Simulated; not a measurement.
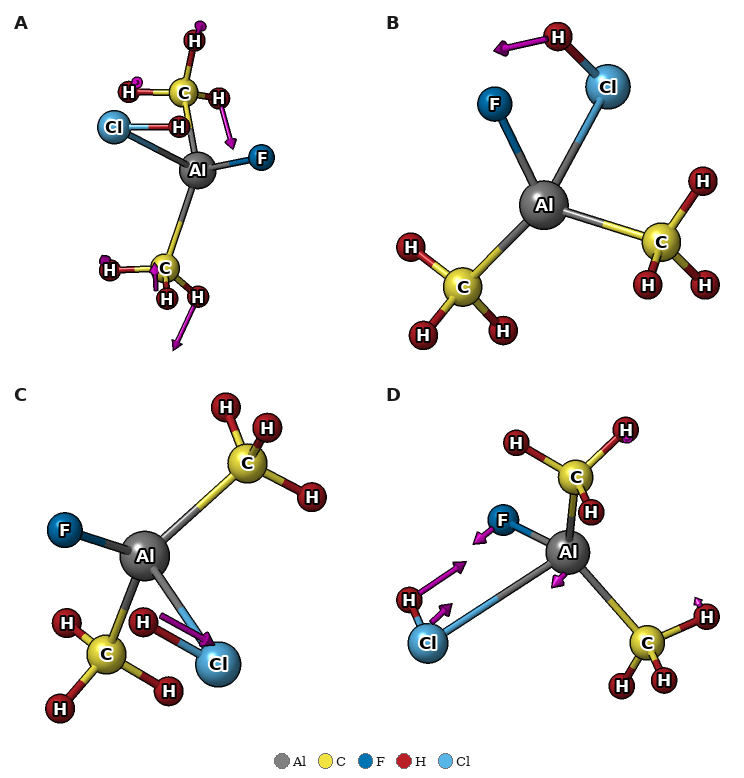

4 normal modes of one molecule or complex, as arrows. Harmonic vibrations computed with RKS PBE0-D4/def2-TZVP at a stationary point of the same level.

Match the panels to the wavenumbers 136 cm⁻¹, 299 cm⁻¹, 594 cm⁻¹, 2861 cm⁻¹.

Answer. A: 594 cm⁻¹, Al–C–H bending
B: 299 cm⁻¹, a torsion or out-of-plane motion in which bond lengths and bond angles hardly change
C: 2861 cm⁻¹, Cl–H stretching
D: 136 cm⁻¹, Al–Cl stretching

Run time: a run of the PBE0-D4/def2-TZVP vibrational analysis behind this (12 atoms in its input) needed 80 s of wall time on 8 threads of Arm Neoverse V2. The host was shared with other jobs. The program was a development build.
